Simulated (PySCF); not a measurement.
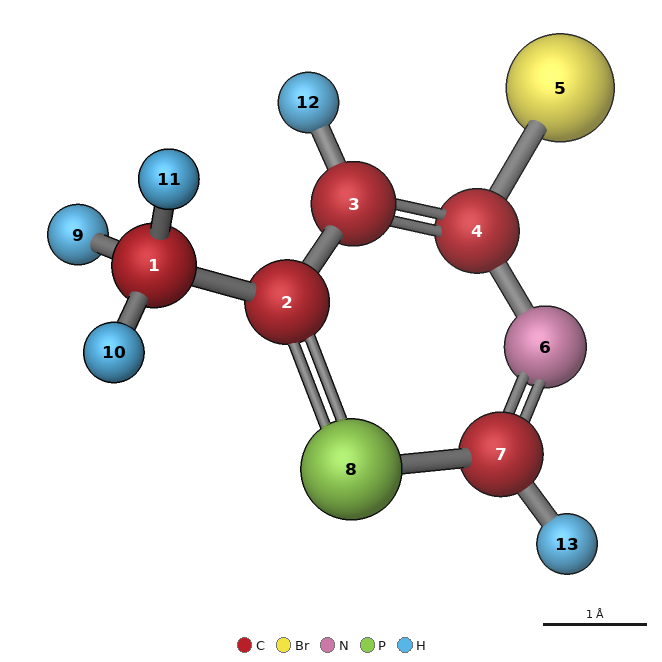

The view is orthographic, and the bar gives the scale. The computed structure is the end point of a GFN2-xTB optimisation. No frequency run is at hand to confirm it as a minimum.

Give an XYZ file in the frame of the picture: x to the right, y up, z towards the viewer, origin at the mean of the atomic positions.

```xyz
13
C5H5BrNP
C   -1.84   0.24   1.05
C   -0.55  -0.12   0.38
C    0.10   0.84  -0.38
C    1.30   0.58  -1.02
Br   2.11   1.97  -2.05
N    1.96  -0.55  -1.01
C    1.53  -1.60  -0.35
P    0.08  -1.74   0.61
H   -2.58   0.54   0.31
H   -2.23  -0.60   1.61
H   -1.70   1.08   1.73
H   -0.34   1.83  -0.48
H    2.17  -2.47  -0.42
```

The TDDFT B3LYP/def2-SVPD run behind this (13 atoms in its input) took 1.8 min on one thread (processor not recorded).
